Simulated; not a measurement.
Run report: PtHSe$_{2}$, single-point calculation

The run: single-point calculation of PtHSe$_{2}$ (slab, 4 atoms in the cell). Method and program: DFT, PBE, dispersion d3bj, plane waves, PAW, PAW set soft_1, spin-polarised.

Figures and captions count atoms from 1; the log counts them from 0 in places.

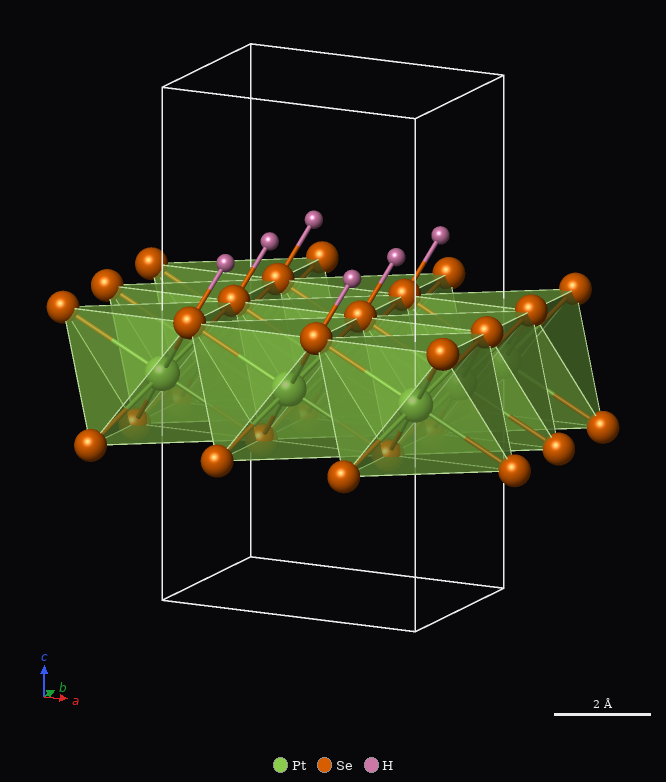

Figure 1. The structure (polyhedral view of the 2 × 2 repeat of the cell, with the vacuum cut short, seen slightly off an axis; polyhedra are completed across the faces of the cell). An atom can appear more than once, as a periodic image.

### Input
```yaml
crystal:
  lattice:
    - [3.7062872862, 0.0, 0.0]
    - [-1.8531436431, 3.2097389436, 0.0]
    - [0.0, 0.0, 18.1499254144]
  atoms:
    - { symbol: Pt, position: [0.0, 0.0, 0.2933875807] }
    - { symbol: Se, position: [0.3333333334, 0.6666666667, 0.3663885808] }
    - { symbol: Se, position: [0.6666666666, 0.3333333333, 0.2203865806] }
    - { symbol: H, position: [0.5, 1.0, 0.4303663367], spin: 1.0 }
  symmetry: { detect: false }
basis:
  ecutwfc: 420
kpoints:
  mp_grid: { grid: [9, 9, 1] }
hamiltonian:
  xc: pbe
  pseudopotentials: { kind: paw, paw: { folder: soft_1 } }
  dispersion: d3bj
scf:
  occupations: { method: gaussian, width: 0.05 }
output:
  forces: true
  eigenvalues: true
magnetization:
  spin_polarized: true
efield:
  axis: 3
  dipole_correction: true
  ramp_width: 0.04
```

Run on 1 thread of Arm Neoverse V2, 24 GiB of memory available, shared host.

Launched with:
```bash
dft run input.yaml --threads 1 --pin off --max-ram 3072MiB --backend cpu --events-out ev --progress --plain --runs-dir out
```

### Output
```
Engine: dft, aarch64-unknown-linux-gnu
Pseudopotentials: kind: paw
Pseudopotential: Pt, paw, valence charge 18, recommended cutoff 420 eV (normal), [file]
Pseudopotential: Se, paw, valence charge 16, recommended cutoff 420 eV (normal), [file]
Pseudopotential: H, paw, valence charge 1, recommended cutoff 420 eV (normal), [file]
Functional definition: PBE
  parameter kappa = 0.804
  parameter beta = 0.06672455060314922
  exchange = pbe_x(kappa = kappa, mu = beta*pi^2/3)
  correlation = pbe_c(beta = beta)
Crystal: 4 atoms, lattice volume = 215.915 Å³
Basis set: ecut = 420 eV, 4225 PW (Γ), exchange–correlation on 50×50×250 points (8 copies of the dense FFT grid, shifted against one another)
Bands: 32, of which v1, the nominal top of the filled ones, is band 26 counted from 1 (25 counted from 0)
Symmetry: 1 space group operations
k-points: 41 of 81 (time reversal used)
Non-local potential: Pt, projectors of the file, l = 0: 3, l = 1: 2, l = 2: 2, l = 3: 1
Non-local potential: Se, projectors of the file, l = 0: 2, l = 1: 2, l = 2: 3, l = 3: 1
Non-local potential: H, projectors of the file, l = 0: 2, l = 1: 1
PAW form: soft (Blöchl's): semilocal exchange-correlation on the pseudo side does not see the compensation charge
PAW one-centre angular grid: Pt, 590 points (default); XC on 64 Gauss nodes
PAW one-centre angular grid: Se, 590 points (default); XC on 64 Gauss nodes
PAW one-centre angular grid: H, 110 points (default); XC on 64 Gauss nodes
Initial density: superposition of atomic densities (neutral atoms: chi_scale 0, normalization atom)
Starting moments: Σ|m| = 1 μB on 1 of 4 sites
Initial wavefunctions: pseudopotential atomic-orbital guess
Functional: x = pbe(κ = 0.804, μ = 0.2195149727645171), c = pbe(β = 0.06672455060314922)
SCF iter   1: F=—  HF=-23479.604898 eV  |F-HF|=—  |Δ(HF+E_count)|=         —  Δρ=2.46e-2 (↑1.76e-2 ↓2.46e-2)  dr2=3.47e0  dr2_m=1.59e-1  M=0.760 μB ∫|m|=0.846 μB  β_m=0.30  ethr=3.10e-3  p=0.000 e·Å  D=4.74e-6 V/Å  ΔV_dip=-0.00 eV  dr2_dipole=3.14e-2  V_vac-E_F(+/−)=4.51/4.51 eV  ⟨swp⟩=8.2  Hψ=12633  notcnv=0  defer=8
efield: sawtooth ramp at fractional position 0.8054 (placed from the atoms, in the widest stretch of the axis that holds none; the zero of the levels goes with the place), width 0.0400; the density the first Hamiltonian is built on has a dipole p = 0.000 e·Å; the dipole correction subtracts the counter field D = 4.74e-6 V/Å, which shifts the + side's vacuum level by -0.00 eV against the − side's; the planar-averaged density in the ramp window peaks in size at 9.0e-6 e/Å³
preconditioner: auto → LDOS  [metal: Δε(μ)=0.018 eV  Ē_g=9.958 eV  σ=0.050 eV  W_gap=0.20  n_scr=42 (ndim 8)  ℏωp=12.1 eV  f_vac=0.648  D(μ)=3.02/eV (n_scr^D=8)]
spin=Collinear: LDOS preconditioning applied to the charge; magnetization (m = ρ↑ − ρ↓) channel mixes plain (no charge-response kernel on spin).
SCF iter   2: F=—  HF=-23479.547548 eV  |F-HF|=—  |Δ(HF+E_count)|=   5.74e-2  Δρ=1.80e-2 (↑1.24e-2 ↓1.80e-2)  dr2=1.75e0  dr2_m=1.04e-1  M=0.558 μB ∫|m|=0.641 μB  β_m=0.30  ethr=3.10e-3  p=0.015 e·Å  D=1.22e-2 V/Å  ΔV_dip=-0.22 eV  dr2_dipole=4.83e-3  V_vac-E_F(+/−)=4.39/4.61 eV  ⟨swp⟩=2.5  Hψ=3986  notcnv=0  defer=141  κ⁻¹=1.0e0(r=1)
SCF iter   3: F=—  HF=-23479.481194 eV  |F-HF|=—  |Δ(HF+E_count)|=   6.64e-2  Δρ=1.10e-2 (↑6.95e-3 ↓1.10e-2)  dr2=4.37e-1  dr2_m=7.98e-2  M=0.325 μB ∫|m|=0.416 μB  β_m=0.30  ethr=3.10e-3  p=0.042 e·Å  D=3.52e-2 V/Å  ΔV_dip=-0.64 eV  dr2_dipole=5.95e-3  V_vac-E_F(+/−)=4.03/4.67 eV  ⟨swp⟩=2.2  Hψ=3501  notcnv=0  defer=139  κ⁻¹=1.1e-2(r=2)
SCF iter   4: F=—  HF=-23479.527927 eV  |F-HF|=—  |Δ(HF+E_count)|=   4.67e-2  Δρ=7.64e-3 (↑5.56e-3 ↓7.64e-3)  dr2=2.14e-1  dr2_m=6.04e-2  M=0.174 μB ∫|m|=0.270 μB  β_m=0.30  ethr=8.57e-4  p=0.061 e·Å  D=5.09e-2 V/Å  ΔV_dip=-0.92 eV  dr2_dipole=1.32e-2  V_vac-E_F(+/−)=3.76/4.68 eV  ⟨swp⟩=2.2  Hψ=3665  notcnv=0  defer=130  κ⁻¹=2.8e-3(r=3)
SCF iter   5: F=—  HF=-23479.580579 eV  |F-HF|=—  |Δ(HF+E_count)|=   5.27e-2  Δρ=6.26e-3 (↑4.75e-3 ↓6.26e-3)  dr2=1.57e-1  dr2_m=4.03e-2  M=0.123 μB ∫|m|=0.205 μB  β_m=0.30  ethr=4.19e-4  p=0.066 e·Å  D=5.53e-2 V/Å  ΔV_dip=-1.00 eV  dr2_dipole=1.38e-2  V_vac-E_F(+/−)=3.68/4.68 eV  ⟨swp⟩=2.0  Hψ=2866  notcnv=0  defer=130  κ⁻¹=1.6e-3(r=4)
SCF iter   6: F=—  HF=-23479.603018 eV  |F-HF|=—  |Δ(HF+E_count)|=   2.24e-2  Δρ=4.29e-3 (↑3.37e-3 ↓4.29e-3)  dr2=2.10e-2  dr2_m=2.60e-2  M=0.101 μB ∫|m|=0.166 μB  β_m=0.30  ethr=3.08e-4  p=0.064 e·Å  D=5.35e-2 V/Å  ΔV_dip=-0.97 eV  dr2_dipole=3.62e-3  V_vac-E_F(+/−)=3.82/4.79 eV  ⟨swp⟩=3.2  Hψ=3281  notcnv=0  defer=130  κ⁻¹=6.5e-5(r=5)
SCF iter   7: F=—  HF=-23479.622019 eV  |F-HF|=—  |Δ(HF+E_count)|=   1.90e-2  Δρ=3.42e-3 (↑2.58e-3 ↓3.42e-3)  dr2=1.16e-2  dr2_m=1.64e-2  M=0.081 μB ∫|m|=0.136 μB  β_m=0.30  ethr=4.11e-5  p=0.059 e·Å  D=4.97e-2 V/Å  ΔV_dip=-0.90 eV  dr2_dipole=2.50e-3  V_vac-E_F(+/−)=3.88/4.78 eV  ⟨swp⟩=2.0  Hψ=3739  notcnv=0  defer=133  κ⁻¹=4.0e-5(r=6)
SCF iter   8: F=—  HF=-23479.633660 eV  |F-HF|=—  |Δ(HF+E_count)|=   1.16e-2  Δρ=2.72e-3 (↑2.10e-3 ↓2.72e-3)  dr2=4.54e-3  dr2_m=1.05e-2  M=0.062 μB ∫|m|=0.109 μB  β_m=0.30  ethr=2.28e-5  p=0.054 e·Å  D=4.50e-2 V/Å  ΔV_dip=-0.82 eV  dr2_dipole=8.12e-4  V_vac-E_F(+/−)=3.96/4.78 eV  ⟨swp⟩=2.1  Hψ=3626  notcnv=0  defer=134  κ⁻¹=3.6e-5(r=7)
SCF iter   9: F=—  HF=-23479.641016 eV  |F-HF|=—  |Δ(HF+E_count)|=   7.36e-3  Δρ=1.98e-3 (↑1.74e-3 ↓1.98e-3)  dr2=2.45e-4  dr2_m=6.79e-3  M=0.047 μB ∫|m|=0.087 μB  β_m=0.41  ethr=8.89e-6  p=0.048 e·Å  D=4.02e-2 V/Å  ΔV_dip=-0.73 eV  dr2_dipole=1.23e-5  V_vac-E_F(+/−)=4.03/4.76 eV  ⟨swp⟩=2.1  Hψ=3690  notcnv=0  defer=135
Mixer restart at iter 9: flushing history
spin-set hold released at iteration 9 (site moments contracting): the magnetisation degrees of freedom join the quasi-Newton model from the next iteration; the mixer history was flushed
SCF iter  10: F=—  HF=-23479.647432 eV  |F-HF|=—  |Δ(HF+E_count)|=   6.42e-3  Δρ=1.45e-3 (↑1.25e-3 ↓1.45e-3)  dr2=1.59e-4  dr2_m=3.57e-3  M=0.033 μB ∫|m|=0.065 μB  β_m=0.65  ethr=4.80e-7  p=0.048 e·Å  D=4.03e-2 V/Å  ΔV_dip=-0.73 eV  dr2_dipole=1.49e-5  V_vac-E_F(+/−)=4.02/4.76 eV  ⟨swp⟩=3.0  Hψ=4054  notcnv=0  defer=135
density mixer auto → msr1: a metal under ldos (density of states about μ 0.76 of a free-electron gas's, 42 screened modes)
SCF iter  11: F=—  HF=-23479.654802 eV  |F-HF|=—  |Δ(HF+E_count)|=   7.37e-3  Δρ=1.27e-4 (↑1.27e-4 ↓1.22e-4)  dr2=1.42e-5  dr2_m=2.76e-5  M=0.002 μB ∫|m|=0.006 μB  β_m=0.72  ethr=3.11e-7  p=0.048 e·Å  D=4.01e-2 V/Å  ΔV_dip=-0.73 eV  dr2_dipole=4.57e-7  V_vac-E_F(+/−)=4.01/4.74 eV  ⟨swp⟩=3.3  Hψ=5761  notcnv=0  defer=135
SCF iter  12: F=—  HF=-23479.654849 eV  |F-HF|=—  |Δ(HF+E_count)|=   4.65e-5  Δρ=4.72e-5 (↑4.46e-5 ↓4.72e-5)  dr2=7.04e-6  dr2_m=3.66e-6  M=0.001 μB ∫|m|=0.003 μB  β_m=0.77  ethr=2.79e-8  p=0.048 e·Å  D=4.01e-2 V/Å  ΔV_dip=-0.73 eV  dr2_dipole=9.60e-7  V_vac-E_F(+/−)=4.01/4.74 eV  ⟨swp⟩=2.4  Hψ=4898  notcnv=0  defer=131
SCF iter  13: F=—  HF=-23479.654857 eV  |F-HF|=—  |Δ(HF+E_count)|=   8.11e-6  Δρ=1.39e-5 (↑8.88e-6 ↓1.39e-5)  dr2=8.02e-7  dr2_m=1.44e-7  M=0.000 μB ∫|m|=0.001 μB  β_m=0.68  ethr=1.38e-8  p=0.048 e·Å  D=4.01e-2 V/Å  ΔV_dip=-0.73 eV  dr2_dipole=8.20e-9  V_vac-E_F(+/−)=4.01/4.74 eV  ⟨swp⟩=2.0  Hψ=3455  notcnv=0  defer=131
SCF iter  14: F=—  HF=-23479.654857 eV  |F-HF|=—  |Δ(HF+E_count)|=   1.27e-7  Δρ=4.48e-6 (↑4.48e-6 ↓4.28e-6)  dr2=3.96e-8  dr2_m=3.32e-8  M=0.000 μB ∫|m|=0.000 μB  β_m=0.77  ethr=1.96e-10  p=0.048 e·Å  D=4.01e-2 V/Å  ΔV_dip=-0.73 eV  dr2_dipole=7.31e-9  V_vac-E_F(+/−)=4.01/4.74 eV  ⟨swp⟩=12.0  Hψ=13547  notcnv=0
SCF iter  15: F=—  HF=-23479.654857 eV  |F-HF|=—  |Δ(HF+E_count)|=   1.03e-7  Δρ=1.85e-6 (↑1.61e-6 ↓1.85e-6)  dr2=3.32e-9  dr2_m=5.41e-9  M=0.000 μB ∫|m|=0.000 μB  β_m=0.89  ethr=7.77e-11  p=0.048 e·Å  D=4.01e-2 V/Å  ΔV_dip=-0.73 eV  dr2_dipole=3.19e-10  V_vac-E_F(+/−)=4.01/4.74 eV  ⟨swp⟩=6.5  Hψ=9721  notcnv=0
SCF iter  16: F=—  HF=-23479.654857 eV  |F-HF|=—  |Δ(HF+E_count)|=   1.35e-8  Δρ=5.28e-7 (↑5.28e-7 ↓4.87e-7)  dr2=9.91e-10  dr2_m=3.35e-10  M=0.000 μB ∫|m|=0.000 μB  β_m=0.85  ethr=6.51e-12  p=0.048 e·Å  D=4.01e-2 V/Å  ΔV_dip=-0.73 eV  dr2_dipole=5.01e-12  V_vac-E_F(+/−)=4.01/4.74 eV  ⟨swp⟩=5.1  Hψ=8425  notcnv=0
SCF iter  17: F=-23479.654857 eV  HF=-23479.654857 eV  |F-HF|=2.18e-11  |Δ(HF+E_count)|=  6.55e-10  Δρ=1.58e-7 (↑1.36e-7 ↓1.58e-7)  dr2=6.12e-11  dr2_m=3.41e-11  M=0.000 μB ∫|m|=0.000 μB  ethr=1.94e-12  p=0.048 e·Å  D=4.01e-2 V/Å  ΔV_dip=-0.73 eV  dr2_dipole=5.84e-15  V_vac-E_F(+/−)=4.01/4.74 eV  ⟨swp⟩=4.0  Hψ=7224  notcnv=0
SCF 1 converged in 17 iterations: F = -23479.654857 eV  dr2 = 6.12e-11
  greatest PAW one-centre occupation: 1.000 electrons in one spin orbital (limit 2), on the Pt atom at site 0 (counted from 0), in its partial waves of l = 0
```

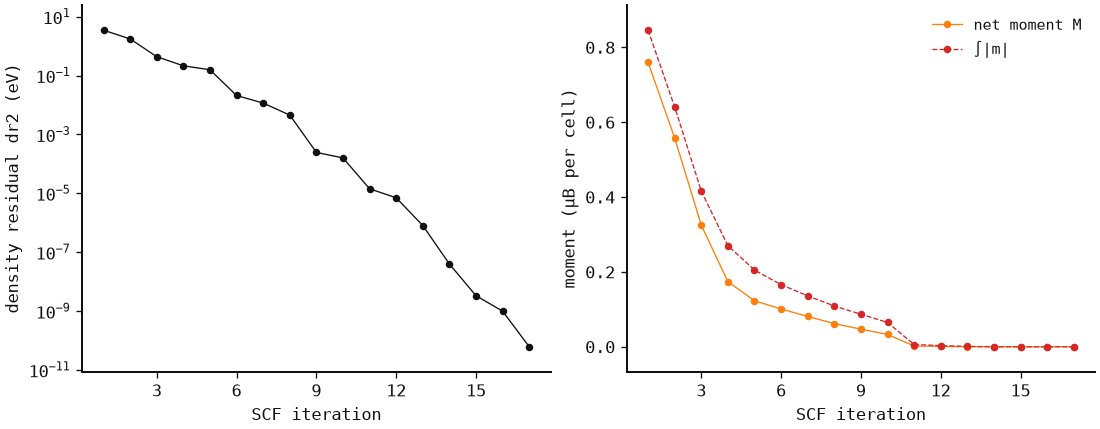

Figure 2. Convergence of the self-consistent field: density residual dr2 and magnetic moment against the SCF iteration. The residual falls at every step. The net moment goes from 0.8 to 0.0 μB per cell, and ∫|m| falls to zero.

```
WARN: the starting moments were not kept: the SCF closed with an absolute magnetisation of 1.1e-5 μB, where they sum to 1 μB in size (1 site). That is at most 0.1 of that sum. Measured as dr2_m measures the in/out step, that magnetisation stands 1.3e-11 eV from none, at or under the dr2_threshold of 1.0e-7 eV: it is no larger than a step whose dr2_m would equal this threshold. The system may hold no moment; this SCF shows only that its start led to no more than that. To try another start: raise the starting moments (crystal.atoms[].spin, magnetization.per_species, magnetization.initial_magnetization, or on a non-collinear deck that types none of these the spinor_matrix: blocks that start its atoms; where the total moment is fixed, keep their sum and leave initial_magnetization as it is; typed ones take the place of any that the run laid by itself, positive ones on a crystal's lanthanoids without a Hubbard term where scf.initial_density.shell_occupations: [] is typed) or, if the notice of its spin-set hold's release reads "site moments contracting" or "site moments show no strong build", lengthen the hold (scf.mixing.spin_hold: { on: { confirm: 4 } }). Each may lead to a state that holds a moment. A second SCF, from the converged charge density, with the starting moments and any scf.initial_density.shell_occupations laid on it anew, would have followed, and was not run: the deck does not ask for one (magnetization.retry_lost_moments is false, the default). To let it run, set magnetization.retry_lost_moments: true and run the deck again, where that key's refused combinations let it; where memory then withholds it, that run's warning says so.
SCF converged after 17 iterations
Magnetization: 0.0000 μB (25.5000 up, 25.5000 down)
Absolute magnetization: 0.0000 μB (∫|ρ↑−ρ↓|, with the PAW one-centre terms)
Spin contamination: 0.0000 ħ² per cell (⟨S²⟩ above its minimum at these occupations)
Per-site moments (μB) at R_I (Å): [(1.34110427136886e-6, 1.0381881197758), (-1.8252380871780793e-7, 0.6513164020198562), (3.5512890192960057e-6, 1.0381881197758), (-2.647515424457921e-7, 0.6513164020198562)]
Free energy (F): -23479.654857 eV
Harris-Foulkes:  -23479.654857 eV  (|F-HF|=2.18e-11)
Internal energy: -23479.653331 eV  (E = F + TS)
E sigma→0 (E₀):  -23479.654094 eV
Entropy (-TS):   -0.001526 eV (-0.381 meV/atom)
Fermi energy:    0.650509 eV
Dipole field:    D = 0.040070 V/Å  (p = 0.047813 e·Å, saw-weighted, corrected)
Work function:   Φ+ = 4.0137 eV   Φ− = 4.7409 eV
Levels:          The Fermi level and band energies are counted from a zero that moves with the ramp; work functions are not
--- Per-component energies (eV) ---
  E_band       = -1595.767151
  E_kinetic    = 832.025445
  E_local      = -42614.913467  (includes V_loc(G=0)·N_el)
  E_nonlocal   = -502.770848
  E_hartree    = 20924.372001
  E_xc         = -411.212671
  E_vxc        = -463.377282  (∫ρ·V_xc dr)
  E_paw        = -13745.657504  (= ΣΔE_a)
  E_vpaw       = -696.563693  (= ΣTr[D̂ρ^β])
  E_aug_tail   = -0.000474  (compensation charges beyond the density's cutoff)
  E_efield     = 0.000958  (sawtooth field / dipole correction)
  E_vefield    = 1.088796  (∫n·V_field dr)
  E_ewald      = 12039.484215
  E_disp       = -0.980986  (pairwise vdW)
  E_smearing   = -0.001526  (= −TS)
  E_closure    = -0.000000  (closes the sum)
  Σ components = -23479.654857   (vs F -23479.654857, Δ=0.00e0)
--- Forces (eV/Å), atoms counted from 1 ---
  atom   1  Pt     0.00000003    -0.65246648    -0.62597740
  atom   2  Se    -0.00000001     1.21514010     0.79689373
  atom   3  Se     0.00000000    -0.49514544    -0.17624601
  atom   4  H     -0.00000000    -0.06752050     0.00533532
  max |Σ_I F_I| component: 7.68e-6 eV/Å
--- Band table (eV; the first three rows and the last of 82) ---
  k-point 0 ↑: bands = ["-98.6167", "-52.8447", "-52.8354", "-52.6777", "-48.3783", "-48.3432", "-48.3352", "-48.2446", "-48.2420", "-47.8332", "-47.8315", "-47.7861", "-47.7662", "-47.7541", "-14.9032", "-13.1327", "-6.6334", "-5.4895", "-5.4557", "-3.2489", "-3.1403", "-3.1352", "-1.4707", "-0.8458", "-0.6362", "1.7105", "2.4352", "2.9626", "4.5085", "4.8085", "4.9426", "6.0292"]
  k-point 1 ↑: bands = ["-98.6167", "-52.8450", "-52.8360", "-52.6783", "-48.3783", "-48.3431", "-48.3352", "-48.2445", "-48.2420", "-47.8332", "-47.8314", "-47.7861", "-47.7662", "-47.7541", "-14.7824", "-13.1139", "-6.6079", "-5.4848", "-5.4138", "-3.5287", "-3.2450", "-2.9670", "-1.8572", "-0.7981", "-0.6134", "1.2069", "2.2478", "3.1955", "4.6928", "5.0142", "5.3942", "6.0661"]
  k-point 2 ↑: bands = ["-98.6166", "-52.8459", "-52.8376", "-52.6796", "-48.3784", "-48.3430", "-48.3352", "-48.2444", "-48.2421", "-47.8332", "-47.8313", "-47.7862", "-47.7661", "-47.7541", "-14.4558", "-13.0619", "-6.5811", "-5.4641", "-5.2388", "-4.3378", "-3.3994", "-2.7637", "-2.1692", "-0.8408", "-0.7815", "0.3284", "2.0202", "3.4412", "4.5900", "5.5137", "5.7878", "6.6209"]
  k-point 40 ↓: bands = ["-98.6165", "-52.8531", "-52.8373", "-52.6792", "-48.3782", "-48.3431", "-48.3351", "-48.2448", "-48.2416", "-47.8329", "-47.8315", "-47.7859", "-47.7663", "-47.7538", "-13.8748", "-12.9257", "-6.7082", "-5.6151", "-4.9156", "-4.4005", "-3.8365", "-3.0183", "-2.4267", "-2.0307", "-1.6232", "0.7198", "1.7724", "3.2404", "5.4257", "6.2365", "6.7082", "7.1979"]
```

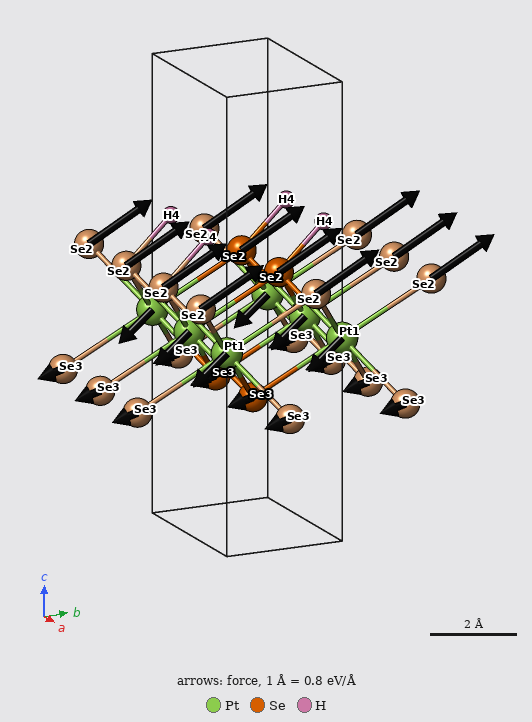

Figure 3. Forces on the atoms as black arrows (ball-and-stick view of the 2 × 1 repeat of the cell, with the vacuum cut short, seen slightly off an axis; neighbours outside the cell are drawn fainter; atoms are numbered from 1 in the order of the input); the smallest are left out. The largest act on Se2 (1.45 eV/Å); Pt1 (0.90 eV/Å); Se3 (0.53 eV/Å). The geometry is not a stationary point of this energy.

### Key numbers

```tsv
quantity	value
outcome	converged
electrons treated	51
free energy	−23479.6549 eV
Fermi energy	0.651 eV
gap on the k-point mesh	none (metallic)
net moment of the cell	0.00 μB
integrated absolute moment	0.00 μB
largest force (length of the vector)	1.453 eV/Å
wall time	71 s
peak memory	0.68 GiB
```

Settings chosen away from the usual ones: crystal.symmetry set to {"detect": false}. Warnings of the run: some starting moments were not kept. Spin–orbit coupling is left out, which matters for Pt.
